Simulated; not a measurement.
# How the atoms sit in AgF

AgF (space group Pnma, No. 62); a = 5.550 Å, b = 2.934 Å and c = 6.795 Å. Cell and atoms were relaxed with PBEsol.

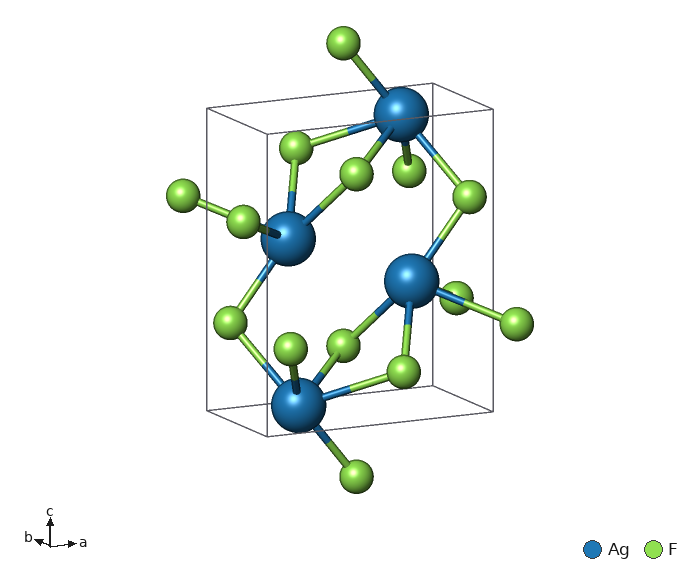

The frame is the conventional cell. Atoms beyond the cell are drawn where they complete the neighbours of those inside.

Around each Ag lie five F, one at 2.25 Å and four at 2.40–2.50 Å. Each F is bound to five Ag. The bonds link all atoms into one three-dimensional net.

With 4 formula units in a cell of 110.6 Å³ the density is 7.62 g/cm³. The structure was constructed for the calculation and doesn't come from an experiment.

The run (cell relaxation, PBEsol, AgF, 8 atoms, k-mesh 6×10×6, cutoff 420 eV) took 50 s on 4 threads of Arm Neoverse V2, shared host.
